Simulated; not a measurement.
# BSe2: candidate structures, part 4 of 4

Which of 2 starting structures gives the lowest energy for BSe2? Each is relaxed alike.

DFT PBE, scalar-relativistic, plane waves, PAW.

## (8) Relaxing cell and atoms (candidate B)

input.yaml

```yaml
crystal:
  lattice:
    - [-1.5294007331, 1.5294007331, 5.3053437806]
    - [1.5294007331, -1.5294007331, 5.3053437806]
    - [1.5294007331, 1.5294007331, -5.3053437806]
  atoms:
    - { symbol: B, position: [0.0, 0.0, 0.0] }
    - { symbol: Se, position: [0.626144889, 0.626144889, 0.0] }
    - { symbol: Se, position: [0.373855111, 0.373855111, 0.0] }
basis:
  ecutwfc: 420
kpoints:
  mp_grid: { grid: [22, 22, 22] }
hamiltonian:
  xc: pbe
scf:
  occupations: { method: gaussian, width: 0.1 }
output:
  forces: true
  stress: true
  eigenvalues: true
  write_density: true
  write_potential: true
  elf: true
  volumetric_format: npy
relax:
  adjacent_minimum: "off"
  f_tol: 0.01
  max_steps: 80
  cell: { stress_tol: 0.05 }
```

On the command line:

```bash
$ dft run input.yaml --threads 1 --pin off --max-ram 2560MiB --backend cpu --events-out ev --progress --plain --runs-dir out
```

Output:

```text
Warning: RAYON_NUM_THREADS=1 ignored (pool sized by the plan → 1); use --threads N
basis.fft_grid_basis auto: the FFT boxes are laid along the combinations [[1, -1, 0], [0, 1, 0], [1, 0, 1]] of the cell's own vectors, 4.326, 5.729 and 3.059 Å long. The dense box has 30×40×24 points. Along the cell's own vectors, as sized, it would have 40×40×40, 2.22 times as many. Of the 16 symmetry operations that the crystal satisfies within crystal.symmetry.tolerance (time reversal apart; of a slab, those that keep its plane) the dense box along the cell's own vectors carries 16, and the one as laid loses 14 of those. basis.fft_grid_basis: typed keeps the cell's own vectors: state it where this run's energies or levels are differenced outside the engine with another run's, or held beside a run that keeps those vectors. Those combinations have planes normal to reciprocal vector 3, as the cell's own vectors have. Each planar average written beside output.write_density, output.write_potential has a row for each plane of the box: 24. The volumetric files lie along those combinations, not along the cell's own vectors: a cube or XSF file states them, and fields.json those of NumPy files.
Engine: dft, x86_64-unknown-linux-gnu
Pseudopotentials: kind: paw
Pseudopotential: B, paw, valence charge 3, recommended cutoff 420 eV (normal), B.paw
Pseudopotential: Se, paw, valence charge 16, recommended cutoff 420 eV (normal), Se.paw
Functional definition: PBE
  parameter kappa = 0.804
  parameter beta = 0.06672455060314922
  exchange = pbe_x(kappa = kappa, mu = beta*pi^2/3)
  correlation = pbe_c(beta = beta)
Crystal: 3 atoms, lattice volume = 49.638 Å³
Basis set: ecut = 420 eV, 957 PW (Γ), FFT grids on a1−a2, a2, a1+a3, exchange–correlation on 60×80×48 points (8 copies of the dense FFT grid, shifted against one another)
Bands: 22, of which v1, the nominal top of the filled ones, is band 18 counted from 1 (17 counted from 0)
Symmetry: 16 space group operations
Space group: I4/mmm (ITA 139), of the structure as read, at distance tolerance 3.7e-5 Å
k-points: 834 of 10648
Non-local potential: B, projectors of the file, l = 0: 2, l = 1: 2, l = 2: 1
Non-local potential: Se, projectors of the file, l = 0: 2, l = 1: 2, l = 2: 3, l = 3: 1
PAW form: soft (Blöchl's): semilocal exchange-correlation on the pseudo side does not see the compensation charge
PAW one-centre angular grid: B, 110 points (default); XC on 64 Gauss nodes
PAW one-centre angular grid: Se, 590 points (default); XC on 64 Gauss nodes
Initial density: superposition of atomic densities (neutral atoms: chi_scale 0, normalization atom), corrected by the library's trained network
Initial wavefunctions: pseudopotential atomic-orbital guess
Functional: x = pbe(κ = 0.804, μ = 0.2195149727645171), c = pbe(β = 0.06672455060314922)
SCF iter   1: F=—  HF=-11090.368561 eV  |F-HF|=—  |Δ(HF+E_count)|=         —  Δρ=2.58e-3  dr2=3.22e-3  ethr=1.77e-3  ⟨swp⟩=5.0  Hψ=74095  notcnv=0
preconditioner: auto → Kerker (q_TF=auto, 2.574 Å⁻¹)  [metal: Δε(μ)=0.002 eV  Ē_g=9.350 eV  σ=0.100 eV  W_gap=0.01  n_scr=12 (ndim 8)  ℏωp=20.4 eV  f_vac=0.000  D(μ)=1.87/eV (n_scr^D=12)]
SCF iter   2: F=—  HF=-11090.368454 eV  |F-HF|=—  |Δ(HF+E_count)|=   1.07e-4  Δρ=1.52e-3  dr2=1.15e-3  ethr=9.20e-6  ⟨swp⟩=1.6  Hψ=27488  notcnv=0
SCF iter   3: F=—  HF=-11090.368684 eV  |F-HF|=—  |Δ(HF+E_count)|=   2.29e-4  Δρ=3.74e-4  dr2=1.50e-4  ethr=3.28e-6  ⟨swp⟩=2.0  Hψ=22589  notcnv=0
SCF iter   4: F=—  HF=-11090.368676 eV  |F-HF|=—  |Δ(HF+E_count)|=   7.72e-6  Δρ=1.08e-4  dr2=1.50e-5  ethr=4.30e-7  ⟨swp⟩=3.0  Hψ=32992  notcnv=0
SCF iter   5: F=—  HF=-11090.368682 eV  |F-HF|=—  |Δ(HF+E_count)|=   6.43e-6  Δρ=6.29e-5  dr2=2.31e-6  ethr=4.30e-8  ⟨swp⟩=2.0  Hψ=32541  notcnv=0
SCF iter   6: F=—  HF=-11090.368682 eV  |F-HF|=—  |Δ(HF+E_count)|=   2.16e-8  Δρ=1.27e-5  dr2=1.66e-7  ethr=6.59e-9  ⟨swp⟩=3.0  Hψ=33159  notcnv=0
SCF iter   7: F=-11090.368682 eV  HF=-11090.368682 eV  |F-HF|=1.36e-9  |Δ(HF+E_count)|=   5.67e-9  Δρ=3.04e-6  dr2=3.63e-9  ethr=2.86e-10  ⟨swp⟩=8.1  Hψ=104846  notcnv=0
SCF 1 converged in 7 iterations: F = -11090.368682 eV  dr2 = 3.63e-9
relax step   1: F+E_penalty+E_count = -11090.36868224 eV  Δ(F+E_penalty+E_count) = +0.000e0 eV  max|allowed force component| = 8.043e-2 eV/Å  Δτ_max = 0.0000 Å  P = -0.090 GPa  Ω = 49.638 Å³  (7 SCF iters, dr2 threshold 1.00e-7 eV, accepted)
Crystal: 3 atoms, lattice volume = 49.867 Å³
Initial density: handed on by an earlier stage of this run
Initial wavefunctions: those handed on with the density
iter 1 solved again at ethr=1.19e-6 eV; its pass at ethr=3.10e-3 eV (dr2=4.16e-4 eV) is discarded
SCF iter   1: F=—  HF=-11090.371008 eV  |F-HF|=—  |Δ(HF+E_count)|=         —  Δρ=9.47e-4  dr2=3.36e-4  ethr=1.19e-6  ⟨swp⟩=2.0  Hψ=94866  notcnv=0
preconditioner: auto → Kerker (q_TF=auto, 2.572 Å⁻¹)  [metal: Δε(μ)=0.001 eV  Ē_g=9.363 eV  σ=0.100 eV  W_gap=0.01  n_scr=12 (ndim 8)  ℏωp=20.4 eV  f_vac=0.000  D(μ)=1.79/eV (n_scr^D=12)]
SCF iter   2: F=—  HF=-11090.370945 eV  |F-HF|=—  |Δ(HF+E_count)|=   6.26e-5  Δρ=5.46e-4  dr2=1.23e-4  ethr=9.60e-7  ⟨swp⟩=1.0  Hψ=18348  notcnv=0
SCF iter   3: F=—  HF=-11090.370926 eV  |F-HF|=—  |Δ(HF+E_count)|=   1.98e-5  Δρ=7.20e-5  dr2=2.66e-6  ethr=3.51e-7  ⟨swp⟩=2.0  Hψ=23359  notcnv=0
SCF iter   4: F=—  HF=-11090.370926 eV  |F-HF|=—  |Δ(HF+E_count)|=   2.45e-7  Δρ=3.53e-5  dr2=7.14e-7  ethr=8.57e-10  ⟨swp⟩=9.2  Hψ=153998  notcnv=0
SCF iter   5: F=-11090.370926 eV  HF=-11090.370926 eV  |F-HF|=5.80e-9  |Δ(HF+E_count)|=   8.34e-8  Δρ=8.20e-6  dr2=3.63e-8  ethr=8.57e-10  ⟨swp⟩=8.4  Hψ=139584  notcnv=0
SCF 2 converged in 5 iterations: F = -11090.370926 eV  dr2 = 3.63e-8
  Residual-converged pass: ⟨swp⟩=1.0  Hψ=21685  notcnv=0  max |occ|·‖R‖ = 7.1e-9 eV (tolerance 1.0e-8 eV)  dr2=3.63e-8  dr2_onsite=8.44e-9  max |Δocc| = 4.0e-11
relax step   2: F+E_penalty+E_count = -11090.37092580 eV  Δ(F+E_penalty+E_count) = -2.244e-3 eV  max|allowed force component| = 3.069e-2 eV/Å  Δτ_max = 0.0096 Å  P = -0.054 GPa  Ω = 49.867 Å³  energy of the carried Pulay correction = -6.258e-5 eV  (5 SCF iters, dr2 threshold 3.00e-7 eV, accepted)
Crystal: 3 atoms, lattice volume = 49.830 Å³
Basis set: ecut = 420 eV, 973 PW (Γ), FFT grids on a1−a2, a2, a1+a3, exchange–correlation on 60×80×48 points (8 copies of the dense FFT grid, shifted against one another)
iter 1 solved again at ethr=1.17e-6 eV; its pass at ethr=3.10e-3 eV (dr2=4.11e-4 eV) is discarded
SCF iter   1: F=—  HF=-11090.371383 eV  |F-HF|=—  |Δ(HF+E_count)|=         —  Δρ=7.75e-4  dr2=3.03e-4  ethr=1.17e-6  ⟨swp⟩=2.0  Hψ=95553  notcnv=0
preconditioner: auto → Kerker (q_TF=auto, 2.572 Å⁻¹)  [metal: Δε(μ)=0.001 eV  Ē_g=9.370 eV  σ=0.100 eV  W_gap=0.01  n_scr=12 (ndim 8)  ℏωp=20.4 eV  f_vac=0.000  D(μ)=1.77/eV (n_scr^D=12)]
SCF iter   2: F=—  HF=-11090.371332 eV  |F-HF|=—  |Δ(HF+E_count)|=   5.16e-5  Δρ=4.69e-4  dr2=1.21e-4  ethr=8.65e-7  ⟨swp⟩=1.0  Hψ=18348  notcnv=0
SCF iter   3: F=—  HF=-11090.371315 eV  |F-HF|=—  |Δ(HF+E_count)|=   1.69e-5  Δρ=8.13e-5  dr2=4.00e-6  ethr=3.45e-7  ⟨swp⟩=2.1  Hψ=23452  notcnv=0
SCF iter   4: F=—  HF=-11090.371316 eV  |F-HF|=—  |Δ(HF+E_count)|=   7.34e-7  Δρ=3.22e-5  dr2=5.75e-7  ethr=1.14e-8  ⟨swp⟩=2.0  Hψ=32774  notcnv=0
SCF iter   5: F=-11090.371315 eV  HF=-11090.371315 eV  |F-HF|=2.10e-8  |Δ(HF+E_count)|=   1.46e-7  Δρ=9.31e-6  dr2=6.77e-8  ethr=8.57e-10  ⟨swp⟩=8.9  Hψ=153551  notcnv=0
SCF 3 converged in 5 iterations: F = -11090.371315 eV  dr2 = 6.77e-8
relax step   3: F+E_penalty+E_count = -11090.37131534 eV  Δ(F+E_penalty+E_count) = -3.895e-4 eV  max|allowed force component| = 1.608e-2 eV/Å  Δτ_max = 0.0008 Å  P = +0.088 GPa  Ω = 49.830 Å³  energy of the carried Pulay correction = -5.262e-5 eV  (5 SCF iters, dr2 threshold 3.00e-7 eV, accepted)
Crystal: 3 atoms, lattice volume = 49.918 Å³
iter 1 solved again at ethr=1.65e-7 eV; its pass at ethr=3.10e-3 eV (dr2=5.76e-5 eV) is discarded
SCF iter   1: F=—  HF=-11090.371402 eV  |F-HF|=—  |Δ(HF+E_count)|=         —  Δρ=2.51e-4  dr2=4.71e-5  ethr=1.65e-7  ⟨swp⟩=2.0  Hψ=92222  notcnv=0
preconditioner: auto → Kerker (q_TF=auto, 2.572 Å⁻¹)  [metal: Δε(μ)=0.002 eV  Ē_g=9.364 eV  σ=0.100 eV  W_gap=0.01  n_scr=12 (ndim 8)  ℏωp=20.4 eV  f_vac=0.000  D(μ)=1.77/eV (n_scr^D=12)]
SCF iter   2: F=—  HF=-11090.371408 eV  |F-HF|=—  |Δ(HF+E_count)|=   5.55e-6  Δρ=1.43e-4  dr2=1.48e-5  ethr=1.35e-7  ⟨swp⟩=1.0  Hψ=18348  notcnv=0
SCF iter   3: F=—  HF=-11090.371404 eV  |F-HF|=—  |Δ(HF+E_count)|=   3.32e-6  Δρ=3.34e-5  dr2=1.14e-6  ethr=4.24e-8  ⟨swp⟩=1.9  Hψ=22691  notcnv=0
SCF iter   4: F=-11090.371404 eV  HF=-11090.371404 eV  |F-HF|=7.98e-8  |Δ(HF+E_count)|=   1.02e-7  Δρ=1.36e-5  dr2=1.18e-7  ethr=4.95e-10  ⟨swp⟩=6.0  Hψ=121615  notcnv=0
SCF 4 converged in 4 iterations: F = -11090.371404 eV  dr2 = 1.18e-7
relax step   4: F+E_penalty+E_count = -11090.37140401 eV  Δ(F+E_penalty+E_count) = -8.867e-5 eV  max|allowed force component| = 1.300e-3 eV/Å  Δτ_max = 0.0007 Å  P = -0.035 GPa  Ω = 49.918 Å³  energy of the carried Pulay correction = -7.649e-5 eV  (4 SCF iters, dr2 threshold 1.73e-7 eV, accepted)
Initial wavefunctions: pseudopotential atomic-orbital guess (no wavefunctions were taken with the density)
iter 1 solved again at ethr=1.74e-8 eV; its pass at ethr=3.10e-3 eV (dr2=6.09e-6 eV) is discarded
SCF iter   1: F=—  HF=-11090.370860 eV  |F-HF|=—  |Δ(HF+E_count)|=         —  Δρ=4.52e-4  dr2=2.19e-6  ethr=1.74e-8  ⟨swp⟩=3.1  Hψ=125347  notcnv=0
preconditioner: auto → Kerker (q_TF=auto, 2.572 Å⁻¹)  [metal: Δε(μ)=0.001 eV  Ē_g=9.364 eV  σ=0.100 eV  W_gap=0.00  n_scr=12 (ndim 8)  ℏωp=20.4 eV  f_vac=0.000  D(μ)=1.77/eV (n_scr^D=12)]
SCF iter   2: F=—  HF=-11090.371330 eV  |F-HF|=—  |Δ(HF+E_count)|=   4.70e-4  Δρ=2.29e-4  dr2=6.10e-7  ethr=6.27e-9  ⟨swp⟩=1.0  Hψ=18393  notcnv=0
SCF iter   3: F=—  HF=-11090.371488 eV  |F-HF|=—  |Δ(HF+E_count)|=   1.58e-4  Δρ=1.04e-5  dr2=1.75e-8  ethr=1.74e-9  ⟨swp⟩=1.7  Hψ=20143  notcnv=0
SCF iter   4: F=—  HF=-11090.371488 eV  |F-HF|=—  |Δ(HF+E_count)|=   2.50e-7  Δρ=3.05e-6  dr2=7.71e-9  ethr=5.00e-11  ⟨swp⟩=2.0  Hψ=32921  notcnv=0
SCF iter   5: F=—  HF=-11090.371488 eV  |F-HF|=—  |Δ(HF+E_count)|=   9.71e-9  Δρ=1.08e-6  dr2=1.44e-9  ethr=2.20e-11  ⟨swp⟩=2.0  Hψ=20621  notcnv=0
SCF iter   6: F=—  HF=-11090.371488 eV  |F-HF|=—  |Δ(HF+E_count)|=  3.84e-10  Δρ=3.15e-7  dr2=1.19e-10  ethr=4.12e-12  ⟨swp⟩=2.0  Hψ=21966  notcnv=0
SCF iter   7: F=-11090.371488 eV  HF=-11090.371488 eV  |F-HF|=3.64e-12  |Δ(HF+E_count)|=  1.82e-12  Δρ=8.49e-8  dr2=9.18e-12  ethr=1.00e-12  ⟨swp⟩=5.0  Hψ=71677  notcnv=0
SCF 5 converged in 7 iterations: F = -11090.371488 eV  dr2 = 9.18e-12
relax step   5: F+E_penalty+E_count = -11090.37148798 eV  Δ(F+E_penalty+E_count) = -8.397e-5 eV  max|allowed force component| = 1.287e-3 eV/Å  Δτ_max = 0.0000 Å  P = -0.035 GPa  Ω = 49.918 Å³  stress off target by 3.49e-2 GPa  SCF on the basis re-selected at this cell (its energy is not comparable with the rows above)  (7 SCF iters)
basis re-selected at this cell: Δ(F+E_penalty+E_count) = -8.397e-5 eV, ΔP = +0.001 GPa vs the last step (what re-selecting the basis moved, of the pressure what is left beyond the Pulay correction that the steps carried, after the strain that the cell walked since its last selection, with what the two solves' SCF thresholds leave and, on support functions, any second-order correction that the steps lacked; it is no measure of the basis error at this ecutwfc). This SCF's stress stands 3.49e-2 GPa from its target on what of the cell is left free (relax.cell.stress_tol is 5.00e-2 GPa) and its largest allowed force component is 1.29e-3 eV/Å (relax.f_tol is 1.00e-2 eV/Å): within both
SCF converged after 7 iterations
Free energy (F): -11090.371488 eV
Harris-Foulkes:  -11090.371488 eV  (|F-HF|=3.64e-12)
Internal energy: -11090.362660 eV  (E = F + TS)
E sigma→0 (E₀):  -11090.367074 eV
Entropy (-TS):   -0.008828 eV (-2.943 meV/atom)
Fermi energy:    10.948723 eV
--- Per-component energies (eV) ---
  E_band       = -694.203332
  E_kinetic    = 273.424224
  E_local      = -4440.093738  (includes V_loc(G=0)·N_el)
  E_nonlocal   = -1173.834361
  E_hartree    = 2222.770113
  E_xc         = -237.232941
  E_vxc        = -230.294042  (∫ρ·V_xc dr)
  E_paw        = -3903.015974  (= ΣΔE_a)
  E_vpaw       = 431.055389  (= ΣTr[D̂ρ^β])
  E_aug_tail   = -0.001131  (compensation charges beyond the density's cutoff)
  E_ewald      = -3832.378851
  E_smearing   = -0.008828  (= −TS)
  E_closure    = -0.000000  (closes the sum)
  Σ components = -11090.371488   (vs F -11090.371488, Δ=0.00e0)
--- Forces (eV/Å), atoms counted from 1 ---
  atom   1  B     -0.00000000     0.00000000     0.00000000
  atom   2  Se     0.00000000     0.00000000    -0.00128732
  atom   3  Se     0.00000000     0.00000000     0.00128732
  max |Σ_I F_I| component: 1.21e-17 eV/Å
--- Stress (GPa, compression-positive) ---
       -0.034888       0.000000       0.000000
        0.000000      -0.034888       0.000000
        0.000000       0.000000      -0.034833
  P = ⅓ Tr σ = -0.0349 GPa (-0.349 kbar)
--- Band table (eV; the first three rows and the last of 834) ---
  k-point 0: bands = ["-37.9237", "-37.8978", "-37.8978", "-37.8963", "-37.8914", "-37.8914", "-37.8735", "-37.8731", "-37.8627", "-37.8617", "-5.8090", "-2.6979", "2.7763", "8.9519", "8.9519", "9.9615", "10.7456", "11.0679", "11.0679", "15.3636", "16.7128", "16.7128"]
  k-point 1: bands = ["-37.9236", "-37.8978", "-37.8978", "-37.8962", "-37.8914", "-37.8914", "-37.8733", "-37.8728", "-37.8628", "-37.8618", "-5.7596", "-2.6572", "2.8281", "8.2848", "8.7639", "10.0883", "10.6954", "10.8727", "11.6444", "15.4462", "16.4538", "16.6642"]
  k-point 2: bands = ["-37.9233", "-37.8981", "-37.8979", "-37.8959", "-37.8915", "-37.8914", "-37.8725", "-37.8720", "-37.8631", "-37.8620", "-5.6122", "-2.5370", "2.9820", "7.3643", "8.2770", "9.2919", "10.3712", "11.8038", "12.1995", "15.6483", "15.7544", "16.5232"]
  k-point 833: bands = ["-37.9238", "-37.8991", "-37.8991", "-37.8963", "-37.8900", "-37.8900", "-37.8739", "-37.8727", "-37.8624", "-37.8621", "-5.3014", "-3.8693", "5.2787", "7.8919", "8.6184", "8.6184", "10.7966", "11.9860", "11.9860", "13.8959", "15.7909", "15.7909"]
--- Relaxed structure (4 steps of the walk, 4 accepted, 1 SCFs on fresh bases) ---
  F+E_penalty+E_count = -11090.37148798 eV   max|allowed force component| = 1.287e-3 eV/Å   (the final SCF, on the basis selected at the relaxed cell)
  cell:  # Å, volume = 49.9177 Å³
    - [-1.5400103284566553, 1.5400103284566553, 5.261954062707938]
    - [1.5400103284566553, -1.5400103284566553, 5.261954062707938]
    - [1.5400103284566553, 1.5400103284566553, -5.261954062707938]
  atoms:
    - { symbol: B, position: [6.130811973675083e-20, 6.130811973675084e-20, -3.3859304070856996e-35] }
    - { symbol: Se, position: [0.6251002580374224, 0.6251002580374224, 8.336013774690591e-35] }
    - { symbol: Se, position: [0.3748997419625774, 0.3748997419625774, 5.204938736417809e-35] }
```

Wall time 3.6 min (1 thread of Intel Xeon Platinum 8488C (Sapphire Rapids), shared host); peak memory 1 GiB.

Step by step:

```
step  E - E(step 1) (eV/cell)  largest force component (eV/Å)  pressure (GPa)  volume (Å³)
   1                   0.0000                          0.0804           -0.09        49.64
   2                  -0.0022                          0.0307           -0.05        49.87
   3                  -0.0026                          0.0161            0.09        49.83
   4                  -0.0027                          0.0013           -0.04        49.92
   5                  -0.0028                          0.0013           -0.03        49.92
```

Step 1 is the start. Step 5 repeats the geometry before it on a plane-wave basis chosen anew for that cell, so its energy need not be comparable with the rows above.

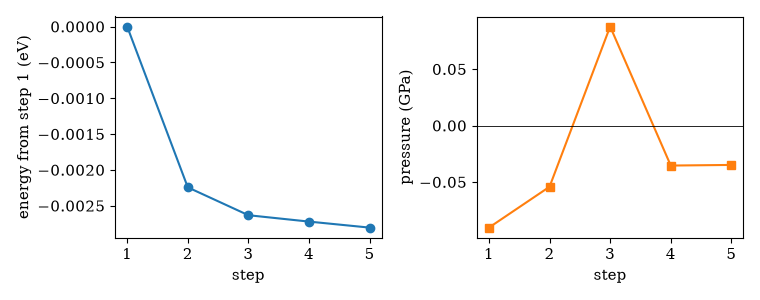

Energy and pressure along the relaxation.

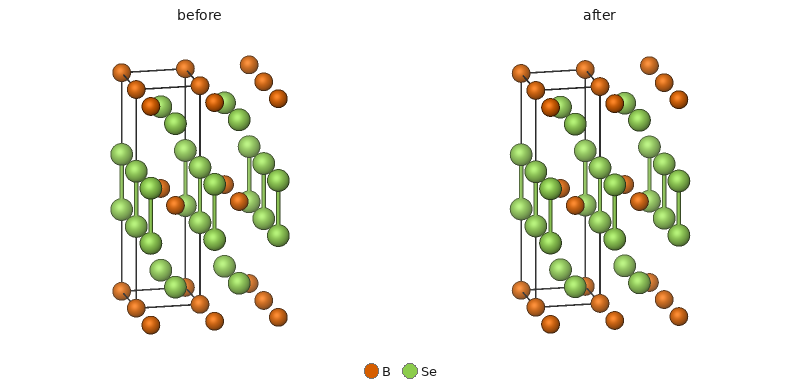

Before and after, at one scale. The change is too small to see at this scale.

Lengths and angles in the start's conventional setting:

|  | before | after | change |
| --- | --- | --- | --- |
| a (Å) | 3.059 | 3.080 | +0.7 % |
| b (Å) | 3.059 | 3.080 | +0.7 % |
| c (Å) | 10.611 | 10.524 | -0.8 % |
| volume (Å³/atom) | 16.55 | 16.64 | +0.6 % |
| shortest distance (Å) | 2.544 | 2.545 | +0.1 % |
| space group (0.01 Å) | I4/mmm | I4/mmm | same |

The run keeps the 16 symmetry operations of the start, so it could not have lowered the symmetry.

The maps below are laid out on this run's own conventional cell (a, b, c = 3.080, 3.080, 10.524 Å).

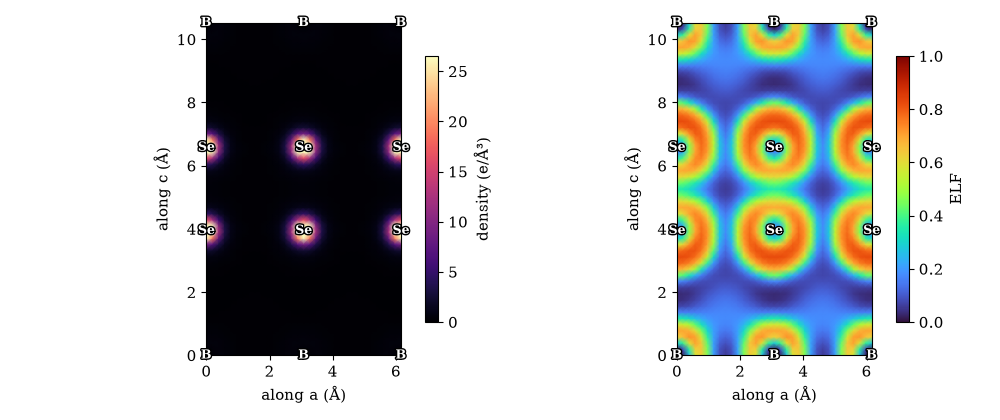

Density (left) and ELF (right) in a lattice plane of the grid's cell (edges 3.08 and 10.52 Å, at 0.000 of the third edge), which holds B and Se. Only atoms in the plane are labelled; the density scale stops at 26.52 e/Å³. Both are smooth fields of the valence electrons: close to the nuclei they are not physical.

The highest ELF values outside the cores: 0.82 beside Se, off the lines to its neighbours, 0.8 Å from Se; 0.74 in the shell around B, 0.8 Å from B.

## (9) Changed: occupations.width 0.05

input.yaml

```yaml
crystal:
  lattice:
    - [-1.5400103285, 1.5400103285, 5.2619540627]
    - [1.5400103285, -1.5400103285, 5.2619540627]
    - [1.5400103285, 1.5400103285, -5.2619540627]
  atoms:
    - { symbol: B, position: [0.0, 0.0, 0.0] }
    - { symbol: Se, position: [0.625100258, 0.625100258, 0.0] }
    - { symbol: Se, position: [0.374899742, 0.374899742, 0.0] }
basis:
  ecutwfc: 420
kpoints:
  mp_grid: { grid: [22, 22, 22] }
hamiltonian:
  xc: pbe
scf:
  occupations: { method: gaussian, width: 0.05 }
output:
  forces: true
  eigenvalues: true
  stress: true
```

On the command line:

```bash
$ dft run input.yaml --threads 1 --pin off --max-ram 2560MiB --backend cpu --events-out ev --progress --plain --runs-dir out
```

Output, cut to the lines that bear on the results:

```text
Warning: RAYON_NUM_THREADS=1 ignored (pool sized by the plan → 1); use --threads N
[...]
Pseudopotentials: kind: paw
Pseudopotential: B, paw, valence charge 3, recommended cutoff 420 eV (normal), B.paw
Pseudopotential: Se, paw, valence charge 16, recommended cutoff 420 eV (normal), Se.paw
Functional definition: PBE
[...]
Crystal: 3 atoms, lattice volume = 49.918 Å³
[...]
Fermi energy:    10.951742 eV
[...]
--- Forces (eV/Å), atoms counted from 1 ---
  atom   1  B      0.00000000     0.00000000     0.00000000
  atom   2  Se    -0.00000000     0.00000000    -0.00330533
  atom   3  Se    -0.00000000     0.00000000     0.00330533
[...]
--- Stress (GPa, compression-positive) ---
       -0.051746       0.000000       0.000000
        0.000000      -0.051746       0.000000
       -0.000000      -0.000000      -0.034787
  P = ⅓ Tr σ = -0.0461 GPa (-0.461 kbar)
--- Band table (eV; the first three rows and the last of 834) ---
[... band rows left out ...]
[...]
```

Run time: 35 s. Hardware: 1 thread of Intel Xeon Platinum 8488C (Sapphire Rapids), shared host; peak memory 0.91 GiB.

```
    run     ending       energy change  pressure (GPa)  gap (eV)  force (eV/Å)  cycles     time
 step 8  converged                   0             0.0      0.00          0.00       -  3.6 min
variant  converged  0.0 meV/atom (σ→0)             0.0      0.00          0.00       7     35 s
```

Changing the smearing leaves the energy as it was (0.0 meV/atom).

## (10) What came out

This closing draws on all 4 parts.

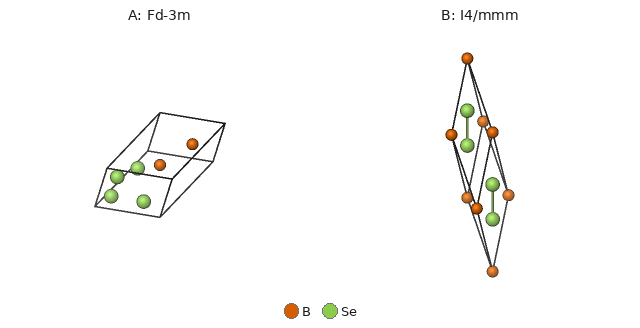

The relaxed structures, one cell each, at one scale.

Formation energies count from the elements, computed with the same settings in runs not shown here.

| candidate | start | space group at the end | atoms | volume (Å³/atom) | energy above the lowest (meV/atom) | gap on the mesh (eV) | formation energy (eV/atom) |
| --- | --- | --- | --- | --- | --- | --- | --- |
| B | MoSi2 (C11b) type (I4/mmm, No. 139) | I4/mmm | 3 | 16.64 | 0.0 | 0.00 | +1.235 |
| A | cubic Laves (C15) type (Fd-3m, No. 227) | Fd-3m | 6 | 20.71 | 574.9 | 0.00 | +1.810 |

In words: The lowest is B, in I4/mmm; A follows 575 meV/atom higher. The ranking holds among these candidates alone. The lowest formation energy here, +1.24 eV/atom, is positive, so the elements lie lower than the structures tried; another structure of the compound can lie lower. Spin polarisation is off in the runs that give these values; a magnetic solution could lie lower.
